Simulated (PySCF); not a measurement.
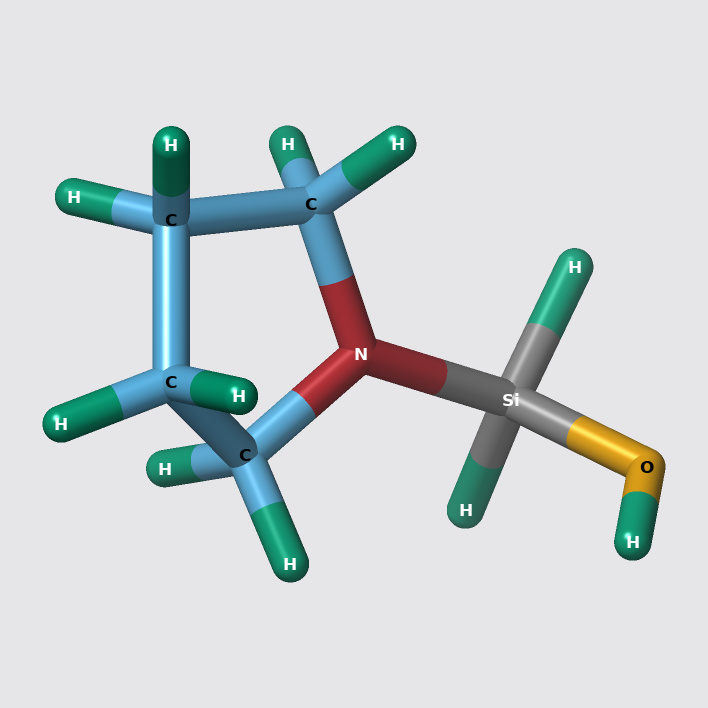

Geometry: an image of a reaction path computed with GFN2-xTB, not a minimum.

Describe the molecule.

The molecule is C4H11NOSi. As SMILES it reads `O[SiH2]N1CCCC1`. Independent rings (smallest set): 1 of 5 members. Among its groups: Si–H bond, Si–O bond, Si–N bond. Coordination: 1 O bent; 1 Si tetrahedral; 1 N trigonal planar; 4 C tetrahedral.

The PBE0/pcSseg-1 NMR shielding run behind this (18 atoms in its input) took 24 s of wall time on one thread of Intel Xeon Platinum 8488C, with a peak memory of 0.84 GiB. The host was shared, so the time is rough.
